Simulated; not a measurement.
**Cl2H2Sn: molecular dynamics**

The plan is to follow the molecule's vibrations and see whether its bonds hold. The start is relaxed first. Runs: 250 steps of 0.5 fs at constant energy, with velocities drawn for 700 K; 250 steps of 0.5 fs under a Langevin thermostat at 1500 K. SMILES of the start: [Cl][SnH2][Cl].

Program: an electronic-structure code. Level of theory: RKS PBE/def2-SVP. These are calculated values, not measurements.

**1. The system as given**

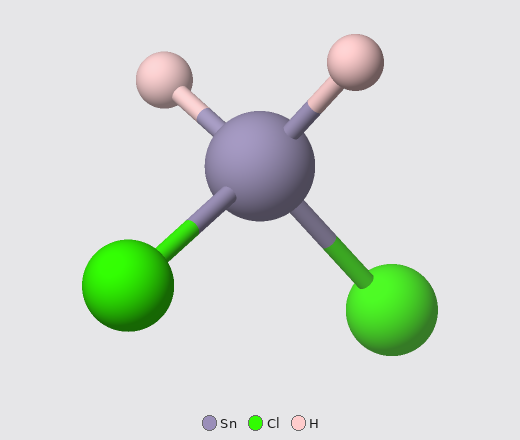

The starting structure, seen from a free direction (tin purple, chlorine green, hydrogen pink).

Structure file:

```xyz
5

Sn    0.0000    0.0000    0.0000
Cl    0.0000    0.0000    2.4100
Cl    2.2726    0.0000   -0.8025
H    -0.8195    1.4198   -0.5794
H    -0.8195   -1.4198   -0.5794
```

**2. Relaxing the start**

File input.yaml:

```yaml
crystal:
  periodic: [false, false, false]
  atoms:
    - { symbol: Sn, position_ang: [0.0, 0.0, 0.0] }
    - { symbol: Cl, position_ang: [0.0, 0.0, 2.41] }
    - { symbol: Cl, position_ang: [2.2726, 0.0, -0.8025] }
    - { symbol: H, position_ang: [-0.8195, 1.4198, -0.5794] }
    - { symbol: H, position_ang: [-0.8195, -1.4198, -0.5794] }
basis:
  gaussian: { orbitals: def2-SVP }
hamiltonian:
  xc: pbe
relax:
  f_tol: 0.02
  max_steps: 40
```

Launch:

```
dft run input.yaml --threads 1 --pin off --max-ram 2048MiB --backend cpu --events-out ev --progress --plain --runs-dir out
```

Log (excerpt; [...] marks lines left out):

```text
Warning: RAYON_NUM_THREADS=1 ignored (pool sized by the plan → 1); use --threads N
[...]
Functional definition: PBE
[...]
797 factors; their error is unknown
[...]
mean field -30892.68464518 eV, -1135.2852208965 hartree, gradient 4.9e-5 eV, S^2 0.000000; 0 other end points of the search recorded, 0 dependent functions left out
[...]
reference -30892.68467976 eV, -1135.2852221674 hartree; 29, 29 occupied and 43, 43 virtual orbitals, 797 factors
relax step   1: F+E_penalty+E_count = -30892.68464518 eV  Δ(F+E_penalty+E_count) = +0.000e0 eV  max|allowed force component| = 6.197e-1 eV/Å  Δτ_max = 0.0000 Å  (24 SCF iters, accepted)
[...]
relax step   3: F+E_penalty+E_count = -30892.74928725 eV  Δ(F+E_penalty+E_count) = -4.404e-2 eV  max|allowed force component| = 3.610e-2 eV/Å  Δτ_max = 0.0982 Å  (23 SCF iters, accepted)
[...]
relax step   4: F+E_penalty+E_count = -30892.74940474 eV  Δ(F+E_penalty+E_count) = -1.175e-4 eV  max|allowed force component| = 8.100e-3 eV/Å  Δτ_max = 0.0037 Å  (20 SCF iters, accepted)
797 factors; their error is unknown
mean field -30892.74940474 eV, -1135.2876007667 hartree, gradient 1.6e-5 eV, S^2 0.000000; 1 other end points of the search recorded, 0 dependent functions left out
[...]
reference -30892.74943908 eV, -1135.2876020285 hartree; 29, 29 occupied and 43, 43 virtual orbitals, 797 factors
Total energy: -30892.74943908 eV, -1135.2876020285 hartree
Atom 0 at    -0.043526    -0.000000    -0.030681 Å, force     0.008100    -0.000000     0.005739 eV/Å
Atom 1 at    -0.003382     0.000000     2.334732 Å, force     0.000106     0.000000    -0.003678 eV/Å
Atom 2 at     2.200216     0.000000    -0.780623 Å, force    -0.003424     0.000000     0.001322 eV/Å
Atom 3 at    -0.759854     1.479758    -0.537364 Å, force    -0.002391     0.001733    -0.001692 eV/Å
Atom 4 at    -0.759854    -1.479758    -0.537364 Å, force    -0.002391    -0.001733    -0.001692 eV/Å
Dipole moment:    -0.434794     0.000000    -0.307546 e Å
```

It took 9 s on 1 thread of Arm Neoverse V2, shared host; peak memory 0.12 GiB.

Relaxation path:

```csv
step,energy from step 1 (eV),largest force component (eV/Å)
1,0.0000,0.6197
2,-0.0206,0.4071
3,-0.0646,0.0361
4,-0.0648,0.0081
```

Step 1 is the start.

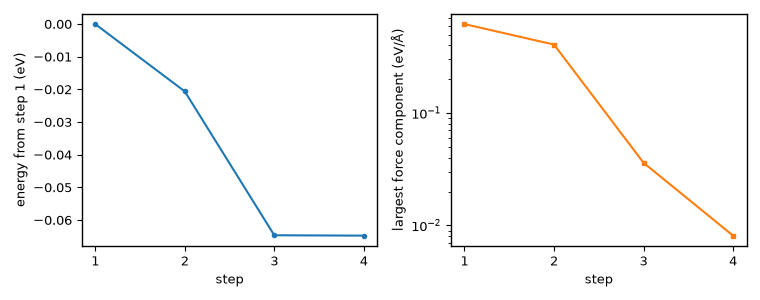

How energy and force went from step to step.

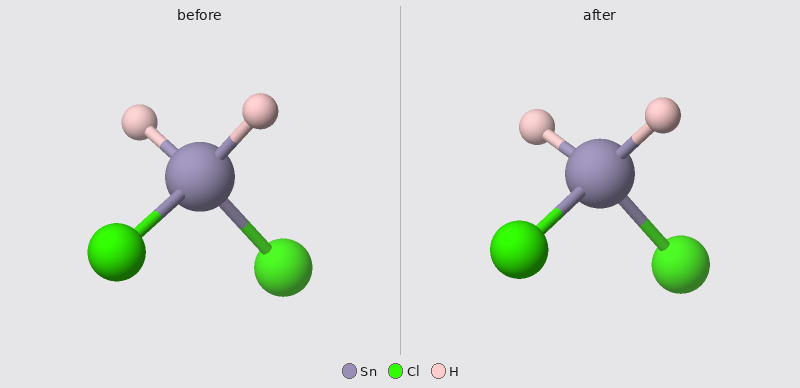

Before and after, at one scale.

After: Bond lengths: Sn1–Cl2 2.366 Å, Sn1–Cl3 2.366 Å, Sn1–H4 1.720 Å, Sn1–H5 1.720 Å. Angles: Cl2–Sn1–Cl3 107.5°, Cl2–Sn1–H4 107.6°, Cl2–Sn1–H5 107.6°, Cl3–Sn1–H4 107.6°, Cl3–Sn1–H5 107.6°, H4–Sn1–H5 118.7°.

**3. Run 1**

250 steps of 0.5 fs at constant energy, with velocities drawn for 700 K, from the relaxed start. H is given a mass of 2.014 u.

File input.yaml:

```yaml
crystal:
  periodic: [false, false, false]
  atoms:
    - { symbol: Sn, position_ang: [-0.043526, 0.0, -0.030681] }
    - { symbol: Cl, position_ang: [-0.003382, 0.0, 2.334732] }
    - { symbol: Cl, position_ang: [2.200216, 0.0, -0.780623] }
    - { symbol: H, position_ang: [-0.759854, 1.479758, -0.537364] }
    - { symbol: H, position_ang: [-0.759854, -1.479758, -0.537364] }
basis:
  gaussian: { orbitals: def2-SVP }
hamiltonian:
  xc: pbe
md:
  timestep: 0.5
  n_steps: 250
  ensemble: nve
  temperature: 700.0
  initial_velocities: maxwell_boltzmann
  seed: 725610
  masses: [{ species: H, mass: 2.014 }]
```

Launch:

```
dft run input.yaml --threads 1 --pin off --max-ram 2048MiB --backend cpu --events-out ev --progress --plain --runs-dir out
```

Log (excerpt; [...] marks lines left out):

```text
Warning: RAYON_NUM_THREADS=1 ignored (pool sized by the plan → 1); use --threads N
[...]
[... 1 set-up line as earlier in the session ...]
[...]
797 factors; their error is unknown
[...]
mean field -30892.74940475 eV, -1135.2876007670 hartree, gradient 3.5e-5 eV, S^2 0.000000; 0 other end points of the search recorded, 0 dependent functions left out
[...]
reference -30892.74943909 eV, -1135.2876020288 hartree; 29, 29 occupied and 43, 43 virtual orbitals, 797 factors
md step     0: t =     0.00 fs  T =   700.0 K  F+E_penalty+E_count = -30892.74940475 eV  E_kin = 0.271446 eV  conserved = -30892.47795875 eV  (24 SCF iters)
[...]
md step    19: t =     9.50 fs  T =   436.5 K  F+E_penalty+E_count = -30892.64718578 eV  E_kin = 0.169273 eV  conserved = -30892.47791241 eV  (24 SCF iters)
[...]
md step    38: t =    19.00 fs  T =    63.9 K  F+E_penalty+E_count = -30892.50260976 eV  E_kin = 0.024794 eV  conserved = -30892.47781597 eV  (18 SCF iters)
[...]
md step    57: t =    28.50 fs  T =   262.7 K  F+E_penalty+E_count = -30892.57973369 eV  E_kin = 0.101856 eV  conserved = -30892.47787805 eV  (25 SCF iters)
[...]
md step    74: t =    37.00 fs  T =   585.8 K  F+E_penalty+E_count = -30892.70509972 eV  E_kin = 0.227147 eV  conserved = -30892.47795276 eV  (24 SCF iters)
md step    75: t =    37.50 fs  T =   595.4 K  F+E_penalty+E_count = -30892.70883977 eV  E_kin = 0.230888 eV  conserved = -30892.47795215 eV  (24 SCF iters)
```

**4. The output, continued: dynamics from the start**

The log, continued (excerpt; [...] marks lines left out):

```text
md step    76: t =    38.00 fs  T =   602.5 K  F+E_penalty+E_count = -30892.71157036 eV  E_kin = 0.233621 eV  conserved = -30892.47794942 eV  (24 SCF iters)
[...]
md step   100: t =    50.00 fs  T =   480.9 K  F+E_penalty+E_count = -30892.66442516 eV  E_kin = 0.186495 eV  conserved = -30892.47793039 eV  (25 SCF iters)
[...]
md step   124: t =    62.00 fs  T =   124.1 K  F+E_penalty+E_count = -30892.52601144 eV  E_kin = 0.048111 eV  conserved = -30892.47790070 eV  (25 SCF iters)
[...]
md step   148: t =    74.00 fs  T =   156.6 K  F+E_penalty+E_count = -30892.53860962 eV  E_kin = 0.060717 eV  conserved = -30892.47789268 eV  (25 SCF iters)
[...]
md step   170: t =    85.00 fs  T =   487.0 K  F+E_penalty+E_count = -30892.66674337 eV  E_kin = 0.188833 eV  conserved = -30892.47791060 eV  (24 SCF iters)
md step   171: t =    85.50 fs  T =   506.0 K  F+E_penalty+E_count = -30892.67414562 eV  E_kin = 0.196225 eV  conserved = -30892.47792075 eV  (24 SCF iters)
```

**5. The log goes on: dynamics from the start**

Output, continued (excerpt; [...] marks lines left out):

```text
md step   172: t =    86.00 fs  T =   523.7 K  F+E_penalty+E_count = -30892.68101918 eV  E_kin = 0.203090 eV  conserved = -30892.47792944 eV  (24 SCF iters)
[...]
md step   191: t =    95.50 fs  T =   547.5 K  F+E_penalty+E_count = -30892.69022022 eV  E_kin = 0.212328 eV  conserved = -30892.47789173 eV  (24 SCF iters)
[...]
md step   210: t =   105.00 fs  T =   246.6 K  F+E_penalty+E_count = -30892.57348629 eV  E_kin = 0.095624 eV  conserved = -30892.47786254 eV  (25 SCF iters)
[...]
md step   229: t =   114.50 fs  T =   104.2 K  F+E_penalty+E_count = -30892.51829639 eV  E_kin = 0.040424 eV  conserved = -30892.47787219 eV  (25 SCF iters)
[...]
md step   248: t =   124.00 fs  T =   417.4 K  F+E_penalty+E_count = -30892.63978546 eV  E_kin = 0.161867 eV  conserved = -30892.47791878 eV  (25 SCF iters)
md step   249: t =   124.50 fs  T =   441.6 K  F+E_penalty+E_count = -30892.64915338 eV  E_kin = 0.171226 eV  conserved = -30892.47792753 eV  (25 SCF iters)
[...]
md step   250: t =   125.00 fs  T =   464.2 K  F+E_penalty+E_count = -30892.65793448 eV  E_kin = 0.180000 eV  conserved = -30892.47793481 eV  (24 SCF iters)
Total energy: -30892.65796917 eV, -1135.2842405715 hartree
Atom 0 at    -0.039354    -0.003552     0.005005 Å, force     0.566887     0.124323    -1.763711 eV/Å
Atom 1 at    -0.056495     0.009506     2.291390 Å, force     0.045406    -0.097018     1.179919 eV/Å
Atom 2 at     2.234569    -0.000853    -0.851527 Å, force    -0.600853     0.008111     0.353423 eV/Å
Atom 3 at    -0.722198     1.503568    -0.497238 Å, force     0.009926    -0.087862     0.032548 eV/Å
Atom 4 at    -0.713219    -1.446547    -0.669969 Å, force    -0.021366     0.052445     0.197821 eV/Å
Dipole moment:    -0.485435    -0.018511    -0.146487 e Å
```

Run time: 7.2 min. Hardware: 1 thread of Arm Neoverse V2, shared host; peak memory 0.11 GiB.

**6. What the atoms did**

One step in 13; energies are changes from step 0:

```
time (fs)  T (K)  potential energy change (meV/atom)  total energy change (meV/atom)
      0.0    700                                 0.0                            0.00
      6.5    533                                12.9                            0.02
     13.0    290                                31.8                            0.01
     19.5     61                                49.6                            0.03
     26.0    194                                39.3                            0.01
     32.5    411                                22.5                            0.02
     39.0    609                                 7.0                            0.00
     45.5    552                                11.5                            0.01
     52.0    411                                22.4                            0.01
     58.5    178                                40.5                            0.02
     65.0     66                                49.2                            0.02
     71.5     78                                48.2                            0.02
     78.0    264                                33.8                            0.01
     84.5    467                                18.1                            0.01
     91.0    588                                 8.7                            0.01
     97.5    525                                13.6                            0.01
    104.0    297                                31.3                            0.01
    110.5    105                                46.1                            0.02
    117.0    128                                44.4                            0.02
    123.5    392                                23.9                            0.01
    125.0    464                                18.3                            0.00
```

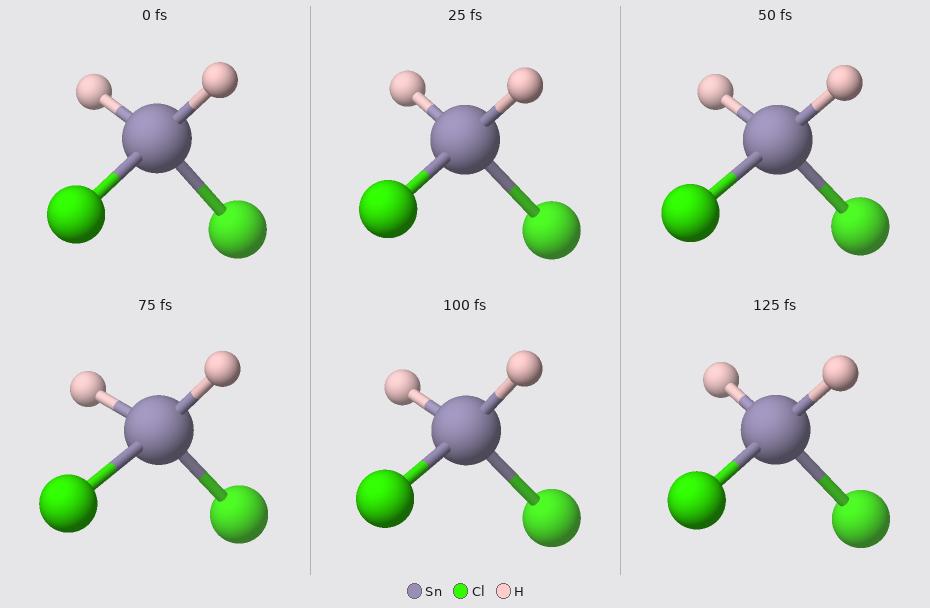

Six frames of the run, seen from a free direction. Sticks join atoms within a bonding distance in each frame.

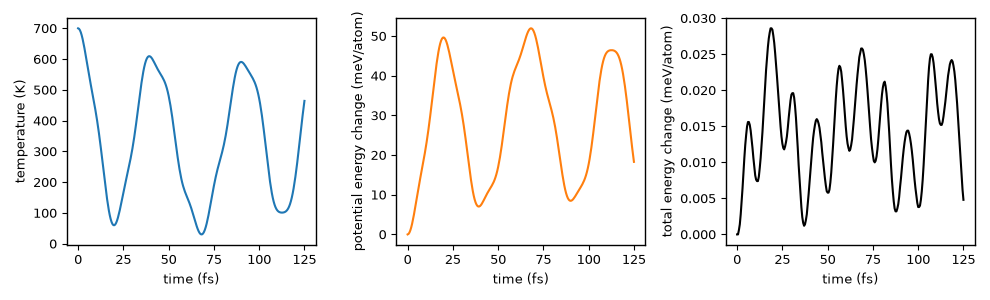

Time series of the run, each on its own scale.

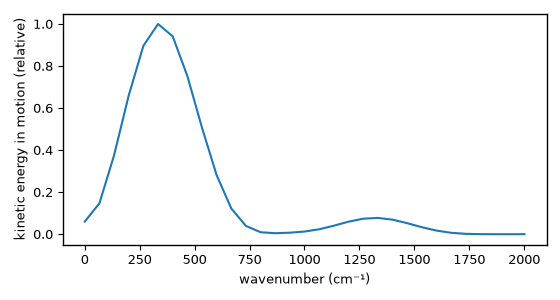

Power spectrum of the mass-weighted velocities; a run of 125 fs resolves no finer than about 530 cm⁻¹.

Maxima of the velocity power spectrum (cm⁻¹, relative height; resolution about 530 cm⁻¹): 330 (100).

(Continued in part 2 of 2.)
